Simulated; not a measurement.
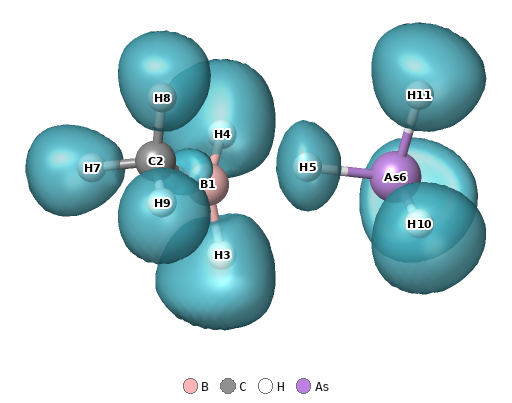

Figure. CH$_{5}$B···AsH$_{3}$. Isosurface of the electron localisation function at 0.9 (cyan), seen from one side. Only the valence region is drawn (cores and ρ < 0.01 e/Å³ removed).

The reactant side of a reaction path; geometry: PBE0-D4/def2-TZVP.

Level of theory: RKS PBE0-D4/def2-TZVPP.

Input file:

```
crystal:
  periodic: [false, false, false]
  atoms:
    - {symbol: B, position_ang: [0.735427, -0.535707, -0.613362]}
    - {symbol: C, position_ang: [1.133041, -0.773460, 0.877921]}
    - {symbol: H, position_ang: [1.262372, 0.330141, -1.255832]}
    - {symbol: H, position_ang: [0.079937, -1.346341, -1.207894]}
    - {symbol: H, position_ang: [-0.752724, 0.528665, -0.105787]}
    - {symbol: As, position_ang: [-1.771858, 1.219487, -1.028746]}
    - {symbol: H, position_ang: [2.031870, -1.409167, 0.805789]}
    - {symbol: H, position_ang: [0.409382, -1.339655, 1.466918]}
    - {symbol: H, position_ang: [1.438511, 0.120045, 1.425212]}
    - {symbol: H, position_ang: [-1.653729, 2.497435, -0.207379]}
    - {symbol: H, position_ang: [-2.912230, 0.708559, -0.156842]}
basis:
  gaussian: {orbitals: def2-TZVPP}
hamiltonian: {xc: pbe0, dispersion: d4}
output: {orbitals: {seedname: orbitals}}
```

Command:

```sh
dft run in.yaml --threads 4 --pin off --events-out ev --progress --plain --max-ram 9574MiB
```

What do the ELF domains correspond to?

Answer. The surface consists of one region between bonded B–C atoms (shared pairs), eight regions around hydrogen nuclei and one lobe on As, pointing away from the bonds (lone pairs). Profiles from the grid: B1···H5 (1.90 Å): the ELF climbs to about 1 towards the hydrogen, whose own shell it is. C–B (1.56 Å): the ELF peaks at about 0.95 between the atoms; localised, covalent bonding.

Time and hardware: the PBE0-D4/def2-TZVPP run behind this (11 atoms in its input) needed 2.1 s on 4 threads of Arm Neoverse V2. The host was shared, so the time is rough. The program was a development build.
